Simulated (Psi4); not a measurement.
## Run report: SiNH4, single-point calculation (part 1 of 2)

System: SiNH4, multiplicity 2.
Method: SCS-OMP2/cc-pV(D+d)Z, UHF, sfX2C (Psi4 1.11).

The geometry comes from this level: PBE0-D4/def2-TZVP.

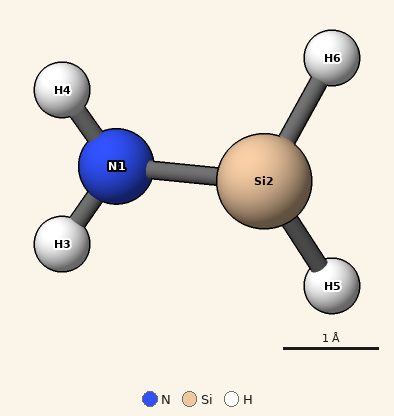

*The structure (ball-and-stick view, seen at a tilt; atoms are numbered from 1 in the order of the input).*

Bond lengths as drawn: H–N 1.01 Å, H–Si 1.49 Å and N–Si 1.72 Å.

Input file (job.in)
```
memory 1600 MB

molecule mol {
  0 2
  N
  Si 1 r2
  H 1 r3 2 a3
  H 1 r4 3 a4 2 d4
  H 2 r5 1 a5 3 d5
  H 2 r6 5 a6 1 d6

  r2 = 1.724774
  r3 = 1.007892
  a3 = 119.88443
  r4 = 1.007901
  a4 = 110.89542
  d4 = -146.56269
  r5 = 1.493383
  a5 = 107.25545
  d5 = 48.88236
  r6 = 1.493472
  a6 = 110.47088
  d6 = -116.58085
  symmetry c1
  no_reorient
  no_com
}

set basis cc-pV(D+d)Z
set reference uhf
set mp2_type conv
set guess core
set ints_tolerance 1e-08
set maxiter 80
set relativistic x2c

e, wfn = energy('scs-omp2', return_wfn=True)
print_variables()
```

Machine: 1 thread of Intel Xeon (Granite Rapids), 64 GiB of memory available, shared host.

Command:
```bash
psi4 -n 1 job.in job.out
```

The program's output
```
Psi4 1.11 release

Relativistic analytic gradients are not implemented yet, re-routing to finite differences.

   => Loading Basis Set <=

    Name: CC-PV(D+D)Z
    Role: ORBITAL
    Keyword: BASIS

         ---------------------------------------------------------
                                   SCF
                              UHF Reference
                        1 Threads,   1525 MiB Core
         ---------------------------------------------------------

  ==> Geometry <==

    Molecular point group: c1
    Full point group: C1

    Geometry (in Angstrom), charge = 0, multiplicity = 2:

       Center              X                  Y                   Z               Mass
    ------------   -----------------  -----------------  -----------------  -----------------
         N            0.018897006479     0.006226453769    -1.121704278964    14.003074004430
         SI           0.018897006479     0.006226453769     0.603069721036    27.976926534650
         H            0.018897006479     0.880101251587    -1.623888628982     1.007825032230
         H            0.537749365164    -0.696965528620    -1.623877248757     1.007825032230
         H           -1.055522612136     0.944085101402     1.046055527675     1.007825032230
         H           -0.288260729542    -1.386577879652     1.046024378749     1.007825032230

  Running in c1 symmetry.

  Rotational constants: A =      3.09355  B =      0.46169  C =      0.42240 [cm^-1]
  Rotational constants: A =  92742.27220  B =  13841.06279  C =  12663.14306 [MHz]
  Nuclear repulsion =   57.591059369593879

  Charge       = 0
  Multiplicity = 2
  Electrons    = 25
  Nalpha       = 13
  Nbeta        = 12

  ==> Algorithm <==

  SCF Algorithm Type is PK.
  DIIS enabled.
  MOM disabled.
  Fractional occupation disabled.
  Guess Type is CORE.
  Energy threshold   = 1.00e-08
  Density threshold  = 1.00e-08
  Integral threshold = 1.00e-08

  ==> Primary Basis <==

  Basis Set: CC-PV(D+D)Z
    Blend: CC-PV(D+D)Z
    Number of shells: 27
    Number of basis functions: 57
    Number of Cartesian functions: 60
    Spherical Harmonics?: true
    Max angular momentum: 2

   => Loading Basis Set <=

    Name: (CC-PV(D+D)Z AUX)
    Role: DECON
    Keyword: BASIS_RELATIVISTIC

  ==> Integral Setup <==

  Using in-core PK algorithm.
   Calculation information:
      Number of atoms:                   6
      Number of AO shells:              27
      Number of primitives:             93
      Number of atomic orbitals:        60
      Number of basis functions:        57

      Integral cutoff                 1.00e-08
      Number of threads:                 1

  Performing in-core PK
  Using 2734062 doubles for integral storage.
  We computed 70950 shell quartets total.
  Whereas there are 71631 unique shell quartets.

  ==> DiskJK: Disk-Based J/K Matrices <==

    J tasked:                  Yes
    K tasked:                  Yes
    wK tasked:                  No
    Memory [MiB]:             1144
    Schwarz Cutoff:          1E-08

 OEINTS: Using relativistic (X2C) overlap, kinetic, and potential integrals.
         ------------------------------------------------------------
         Spin-Free X2C Integrals at the One-Electron Level (SFX2C-1e)
         ------------------------------------------------------------

  ==> X2C Options <==

    Computational Basis: CC-PV(D+D)Z
    X2C Basis: (CC-PV(D+D)Z AUX)
    The X2C Hamiltonian will be computed in the X2C Basis

    Comparing only 57 out of 100 elements of H_Dirac

    The 1-norm of |H_X2C - H_Dirac| is: 47.462400158374

    WARNING: The X2C and Dirac Hamiltonians have substatially different eigenvalues!
             This is probably caused by the recontraction of the basis set.

  Minimum eigenvalue in the overlap matrix is 1.5952910565E-02.
  Reciprocal condition number of the overlap matrix is 3.5880473593E-03.
    Using symmetric orthogonalization.

  ==> Pre-Iterations <==

  SCF Guess: Core (One-Electron) Hamiltonian.

   -------------------------------------------------------
    Irrep   Nso     Nmo     Nalpha   Nbeta   Ndocc  Nsocc
   -------------------------------------------------------
     A         57      57      13      12      12       1
   -------------------------------------------------------
    Total      57      57      13      12      12       1
   -------------------------------------------------------

  ==> Iterations <==

                        Total Energy        Delta E     RMS |[F,P]|

   @UHF iter   1:  -285.53305858383300   -2.85533e+02   1.04695e-01 ADIIS
   @UHF iter   2:  -225.46916681640528    6.00639e+01   9.37390e-02 DIIS/ADIIS
   @UHF iter   3:  -343.79690547474104   -1.18328e+02   2.49529e-02 DIIS/ADIIS
   @UHF iter   4:  -345.56729658049113   -1.77039e+00   2.08898e-02 DIIS/ADIIS
   @UHF iter   5:  -346.23753903979031   -6.70242e-01   2.50293e-03 DIIS/ADIIS
   @UHF iter   6:  -346.25851023749516   -2.09712e-02   1.20219e-03 DIIS/ADIIS
   @UHF iter   7:  -346.26251433635736   -4.00410e-03   6.34517e-04 DIIS/ADIIS
   @UHF iter   8:  -346.26387891251795   -1.36458e-03   1.28581e-04 DIIS/ADIIS
   @UHF iter   9:  -346.26397625349989   -9.73410e-05   4.93268e-05 DIIS
   @UHF iter  10:  -346.26399536095857   -1.91075e-05   2.16225e-05 DIIS
   @UHF iter  11:  -346.26400101169253   -5.65073e-06   4.93646e-06 DIIS
   @UHF iter  12:  -346.26400126318731   -2.51495e-07   1.97751e-06 DIIS
   @UHF iter  13:  -346.26400129236652   -2.91792e-08   5.22258e-07 DIIS
   @UHF iter  14:  -346.26400129441225   -2.04574e-09   1.83419e-07 DIIS
   @UHF iter  15:  -346.26400129467027   -2.58012e-10   6.63834e-08 DIIS
   @UHF iter  16:  -346.26400129470318   -3.29123e-11   2.64501e-08 DIIS
   @UHF iter  17:  -346.26400129470898   -5.79803e-12   9.55989e-09 DIIS
  Energy and wave function converged.

  ==> Post-Iterations <==

   @Spin Contamination Metric:   5.659521829E-03
   @S^2 Expected:                7.500000000E-01
   @S^2 Observed:                7.556595218E-01
   @S   Expected:                5.000000000E-01
   @S   Observed:                5.000000000E-01

    Orbital Energies [Eh]
    ---------------------

    Alpha Occupied:

       1A    -68.971919     2A    -15.558376     3A     -6.159981
       4A     -4.248032     5A     -4.240544     6A     -4.240148
       7A     -1.144693     8A     -0.716415     9A     -0.659020
      10A     -0.541611    11A     -0.475207    12A     -0.464833
      13A     -0.299353

    Alpha Virtual:

      14A      0.146171    15A      0.186091    16A      0.222368
      17A      0.242661    18A      0.250065    19A      0.405902
      20A      0.431128    21A      0.453153    22A      0.493732
      23A      0.540698    24A      0.557825    25A      0.614215
      26A      0.614865    27A      0.767631    28A      0.815861
      29A      0.923599    30A      0.954004    31A      1.057245
      32A      1.063028    33A      1.193444    34A      1.209245
      35A      1.409478    36A      1.472714    37A      1.578703
      38A      1.653243    39A      1.746962    40A      1.791616
      41A      1.850009    42A      1.906038    43A      2.042496
      44A      2.146739    45A      2.232197    46A      2.293007
      47A      2.360145    48A      2.590356    49A      2.593261
      50A      2.755726    51A      3.112438    52A      3.285589
      53A      3.345961    54A      3.365822    55A      3.383662
      56A      3.435706    57A      3.462728

    Beta Occupied:

       1A    -68.967063     2A    -15.552313     3A     -6.152361
       4A     -4.237806     5A     -4.237227     6A     -4.229233
       7A     -1.127793     8A     -0.685919     9A     -0.655313
      10A     -0.522667    11A     -0.459328    12A     -0.408517

    Beta Virtual:

      13A      0.080564    14A      0.162547    15A      0.219314
      16A      0.232689    17A      0.251203    18A      0.257725
      19A      0.427583    20A      0.434880    21A      0.509851
      22A      0.512635    23A      0.560944    24A      0.590595
      25A      0.644681    26A      0.650364    27A      0.792392
      28A      0.832718    29A      0.926514    30A      0.963635
      31A      1.074351    32A      1.079844    33A      1.197443
      34A      1.219984    35A      1.414420    36A      1.478724
      37A      1.589367    38A      1.661460    39A      1.755505
      40A      1.796816    41A      1.858398    42A      1.907941
      43A      2.043501    44A      2.154132    45A      2.238218
      46A      2.305989    47A      2.363437    48A      2.601577
      49A      2.603311    50A      2.759923    51A      3.116156
      52A      3.288132    53A      3.353472    54A      3.372213
      55A      3.390339    56A      3.437881    57A      3.466260

    Final Occupation by Irrep:
              A
    DOCC [    12 ]
    SOCC [     1 ]
    NA   [    13 ]
    NB   [    12 ]

  @UHF Final Energy:  -346.26400129470898

   => Energetics <=

    Nuclear Repulsion Energy =             57.5910593695938786
    One-Electron Energy =                -592.7544491611051853
    Two-Electron Energy =                 188.8993884968023451
    Total Energy =                       -346.2640012947090327

  UHF NO Occupations:
  HONO-2 :   11  A 1.9995857
  HONO-1 :   12  A 1.9977925
  HONO-0 :   13  A 1.0000000
  LUNO+0 :   14  A 0.0022075
  LUNO+1 :   15  A 0.0004143
  LUNO+2 :   16  A 0.0000865
  LUNO+3 :   17  A 0.0000693

Computation Completed

Properties will be evaluated at   0.000000,   0.000000,   0.000000 [a0]

Properties computed using the SCF density matrix

 Multipole Moments:

 ------------------------------------------------------------------------------------
     Multipole            Electronic (a.u.)      Nuclear  (a.u.)        Total (a.u.)
 ------------------------------------------------------------------------------------

 L = 1.  Multiply by 2.5417464519 to convert [e a0] to [Debye]
 Dipole X            :          1.1209193           -0.7375598            0.3833595
 Dipole Y            :          0.3692218           -0.2430217            0.1262001
 Dipole Z            :          0.6138709           -1.0670146           -0.4531437
 Magnitude           :                                                    0.6068197

 ------------------------------------------------------------------------------------

	total time  =          2 seconds =       0.03 minutes
   => Loading Basis Set <=

    Name: (CC-PV(D+D)Z AUX)
    Role: DECON
    Keyword: BASIS_RELATIVISTIC

 MINTS: Wrapper to libmints.

   Calculation information:
      Number of threads:                 1
      Number of atoms:                   6
      Number of AO shells:              27
      Number of SO shells:              27
      Number of primitives:             93
      Number of atomic orbitals:        60
      Number of basis functions:        57

      Number of irreps:                  1
      Integral cutoff                 1.00e-08
      Number of functions per irrep: [  57 ]

 OEINTS: Overlap, kinetic, potential, dipole, and quadrupole integrals
         stored in file 35.

      Computing two-electron integrals...done
      Computed 1050369 non-zero two-electron integrals.
        Stored in file 33.
```

Cost: the Psi4 run behind this (6 atoms in its input) took 14 s (wall time) on one thread of Intel Xeon 6975P-C (Granite Rapids). The machine was shared, so the time is rough.
